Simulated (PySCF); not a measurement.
C2H3F5OSi (SMILES O[SiH2]C(F)(F)C(F)(F)F)

Input

```
{"job": {"kind": "uv", "xc": "B3LYP", "basis": "def2-SVPD", "nstates": 8, "ntriplets": 3}, "charge": 0, "multiplicity": 1}
O      1.868972     0.226671     0.937730
Si     1.195095    -0.875042    -0.014168
C     -0.483485    -0.165534    -0.721701
F     -1.284303    -1.150872    -1.208996
F     -0.249011     0.675394    -1.773744
C     -1.278797     0.620261     0.317647
F     -0.587597     1.710417     0.691841
F     -2.476703     1.034659    -0.086893
F     -1.461453    -0.116533     1.420518
H      1.975813     1.162913     0.777262
H      0.841203    -1.968744     0.867437
H      1.941464    -1.154276    -1.232961
```

Command:

```sh
OMP_NUM_THREADS=1 python probes_run.py task.json out
```

Geometry: GFN2-xTB.

Theory: B3LYP/def2-SVPD, SCF density, gas phase (PySCF 2.14.0).

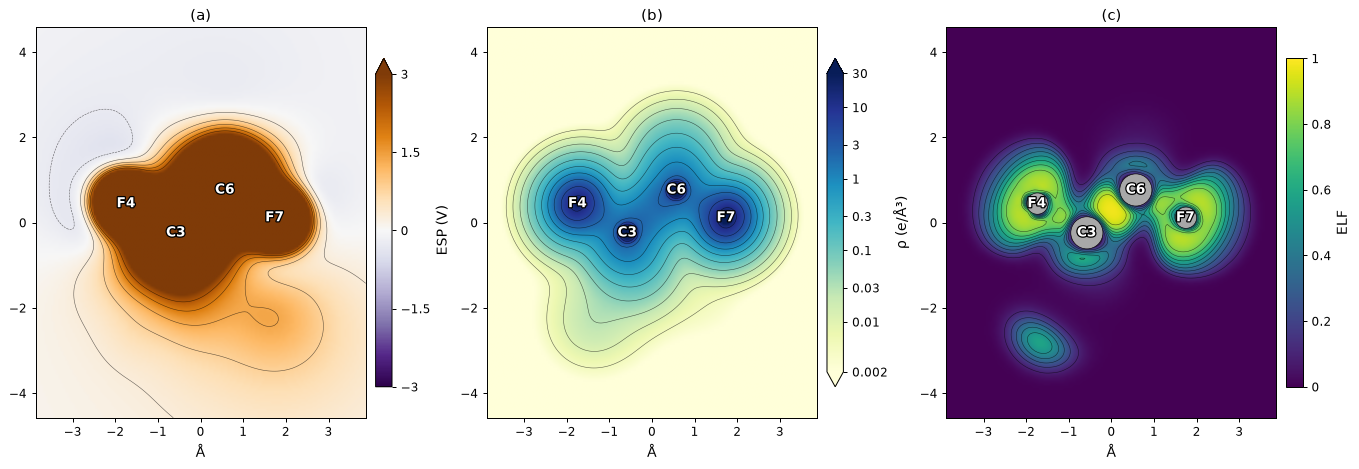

Figure 1. (a) electrostatic potential; (b) total electron density; (c) ELF on the plane of atoms C3, C6 and F7. Grey discs cover the atomic cores in the ELF map.

What does the map show?

Answer. The section cuts through C and F sites.
C–F (1.36 Å): ρ at the midpoint is about 2.2 e/Å³, with its minimum of 1.7 e/Å³ about 0.5 Å from C; the ELF peaks at about 0.85 between the atoms; a polar covalent bond.
C–C (1.53 Å): the density is about 1.9 e/Å³ at the midpoint; the ELF peaks at about 1 between the atoms (a shared electron pair).
The ELF also peaks beside F7 and F4, away from the bonds: lone-pair regions.
In this plane, outside the dense part of the molecule, the potential is most negative (−0.4 V) near F4.

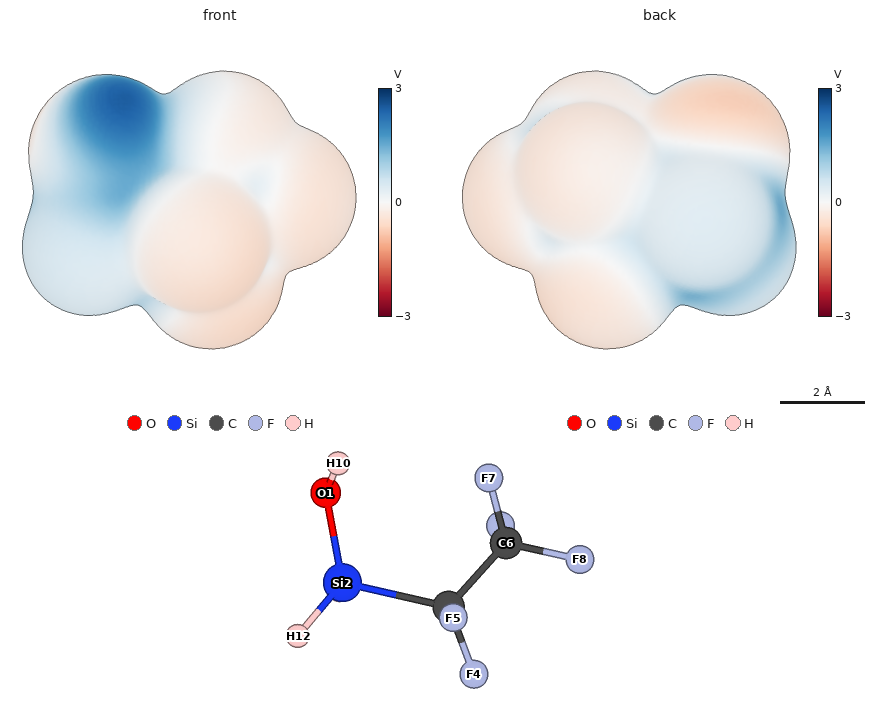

Figure 2. The electrostatic potential painted on the density surface at 0.001 e/bohr³, seen from the front and from behind; red is negative and blue positive. The bare structure is drawn below in the same view.

Where is the surface potential most negative and most positive?

Answer. The most negative region (about −0.7 V, or −16 kcal/mol for a unit charge) lies over O1, the most positive (about +2.4 V, or +55 kcal/mol for a unit charge) over H10.

Cost: the TDDFT B3LYP/def2-SVPD run behind this (12 atoms in its input) needed 99 s of wall time on one thread of Arm Neoverse N1, with a peak memory of 0.89 GiB. The host was shared, so the time is rough.
